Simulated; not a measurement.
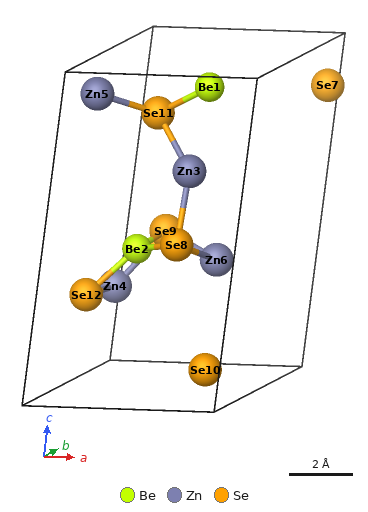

Crystalline BeZn2Se3 (a generated structure, set up in P1) (coarse preliminary run), before the relaxation. A ball-and-stick model of the cell of the calculation, seen slightly off an axis.

Level of theory: DFT PBE, scalar-relativistic, plane waves, PAW.

The input:
```yaml
crystal:
  lattice:
    - [-6.0919661595, 0.15850567, -0.4026091803]
    - [-2.7567124622, 6.9675204553, -0.7446522227]
    - [-0.3028200367, 2.7691520501, -10.4007130833]
  atoms:
    - { symbol: Be, position: [0.6957378271, 0.1476436981, 0.947969032] }
    - { symbol: Be, position: [0.2798515477, 0.495431046, 0.4084422646] }
    - { symbol: Zn, position: [0.6279003817, 0.1944006183, 0.6879312423] }
    - { symbol: Zn, position: [0.0258343724, 0.8842575989, 0.2387118592] }
    - { symbol: Zn, position: [0.1084924673, 0.1714365131, 0.9135788547] }
    - { symbol: Zn, position: [0.6840374057, 0.533972263, 0.3777479961] }
    - { symbol: Se, position: [0.9629892317, 0.9583367315, 0.8479460471] }
    - { symbol: Se, position: [0.6015301045, 0.2166332381, 0.4642072515] }
    - { symbol: Se, position: [0.3036347587, 0.7661656137, 0.4262380509] }
    - { symbol: Se, position: [0.8295739846, 0.2243313243, 0.0933551462] }
    - { symbol: Se, position: [0.3579842389, 0.3545350768, 0.8360744614] }
    - { symbol: Se, position: [0.0224336795, 0.5528562784, 0.2577977942] }
basis:
  ecutwfc: 420
kpoints:
  mp_grid: { grid: [4, 4, 2] }
hamiltonian:
  xc: pbe
scf:
  occupations: { method: gaussian, width: 0.1 }
  lower_state_search: "off"
output:
  forces: true
  stress: true
  eigenvalues: true
relax:
  adjacent_minimum: "off"
  f_tol: 0.04
  max_steps: 70
  cell: { stress_tol: 0.4 }
```

Command:
```bash
dft run input.yaml --threads 1 --pin off --max-ram 2560MiB --backend cpu --events-out ev --progress --plain --runs-dir out
```

**Where does the relaxation end?**

Over 1 accepted move (2 points after the start) the energy falls by 1.9 meV per cell of the calculation. Largest force component: 0.073 eV/Å at the start, 0.02 eV/Å at the end. Pressure: −0.01 GPa at the start and 0.01 GPa at the end. The SCF was repeated once at an unchanged geometry on a basis and grid sized afresh for the cell, which shifted the energy by 0.2 meV per cell of the calculation at most. Se8 moves most relative to the cell: 0.017 Å along [1 1 3]. Largest moves by element: Se 0.017 Å, Zn 0.006 Å, Be 0.006 Å. Cell: a 6.107 → 6.105 Å (0.0 %), b 7.530 → 7.549 Å (+0.2 %), c 10.767 → 10.799 Å (+0.3 %), α 69.9° → 69.6°, β 84.4° → 84.2°, γ 66.7° → 66.6°. Volume +0.3 %. Some distances before and after: Zn3–Se8 2.374 → 2.368 Å, Zn3–Se7 2.455 → 2.450 Å. The space group stays P1 (No. 1).

Final geometry:

```
CELL_PARAMETERS angstrom
-6.08925 0.16704 -0.41029
-2.76453 6.98258 -0.76374
-0.31731 2.79552 -10.42611
ATOMIC_POSITIONS crystal
Be 0.69539 0.14729 0.94762
Be 0.28016 0.49588 0.40852
Zn 0.62747 0.19429 0.68834
Zn 0.02596 0.88434 0.23844
Zn 0.10810 0.17094 0.91334
Zn 0.68486 0.53391 0.37810
Se 0.96302 0.95889 0.84746
Se 0.60194 0.21701 0.46562
Se 0.30366 0.76615 0.42589
Se 0.82863 0.22371 0.09262
Se 0.35737 0.35438 0.83584
Se 0.02343 0.55322 0.25821
```

The PBE cell relaxation behind this (12 atoms in its input) took 3.4 min of wall time on one thread of Intel Xeon at 2.7 GHz, with a peak memory of 0.94 GiB. The host was shared, so the time is rough. The program was a development build.
